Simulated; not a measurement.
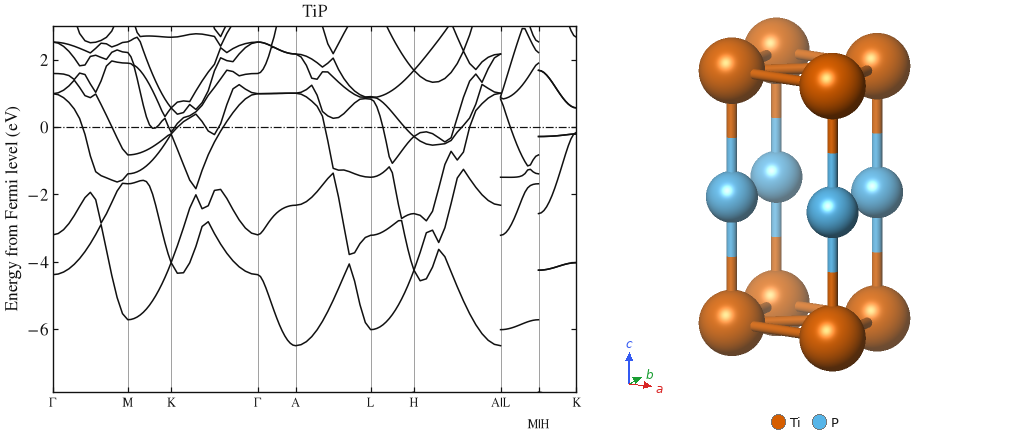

Band structure, beside the structure. Energies are counted from the Fermi level.

Input of the run:

```
crystal:
  lattice:
    - [2.847909041, 0.0, 0.0]
    - [-1.4239545205, 2.4663615772, 0.0]
    - [0.0, 0.0, 4.8756163781]
  atoms:
    - { symbol: Ti, position: [0.0, 0.0, 0.0] }
    - { symbol: P, position: [0.0, 0.0, 0.5] }
basis:
  ecutwfc: 420
kpoints:
  mp_grid: { grid: [24, 24, 12] }
  band_path:
    path:
      - [[0.0, 0.0, 0.0], [0.5, 0.0, 0.0], [0.33333333, 0.33333333, 0.0], [0.0, 0.0, 0.0], [0.0, 0.0, 0.5], [0.5, 0.0, 0.5], [0.33333333, 0.33333333, 0.5], [0.0, 0.0, 0.5]]
      - [[0.5, 0.0, 0.5], [0.5, 0.0, 0.0]]
      - [[0.33333333, 0.33333333, 0.5], [0.33333333, 0.33333333, 0.0]]
    npoints: 14
hamiltonian:
  xc: pbe
scf:
  occupations: { method: gaussian, width: 0.1 }
  n_extra_bands: 6
output:
  forces: true
  stress: true
  eigenvalues: true
  populations: true
  dos: { projected: true, de: 0.02, nscf_kmesh: { grid: [29, 29, 15] } }
  bader: true
  write_density: true
  write_potential: true
  elf: true
  volumetric_format: npy
```

Launched with:
```bash
dft run input.yaml --threads 1 --pin off --max-ram 2560MiB --backend cpu --events-out ev --progress --plain --runs-dir out
```

Does this material conduct, going by its bands?

Answer. A metal: 3 bands cross the Fermi level along this path.

Which levels at Γ lie nearest to the Fermi level?

Answer. At Γ the nearest levels lie 3.20 eV below and 0.99 eV above the Fermi level.

The structure is an invented one, so it need not be a known or stable phase.

Timing: the PBE single point behind this (2 atoms in its input) needed 29 s (wall time) on one thread of Arm Neoverse V2, with a peak memory of 0.49 GiB. The host was shared, and the program was a development build.
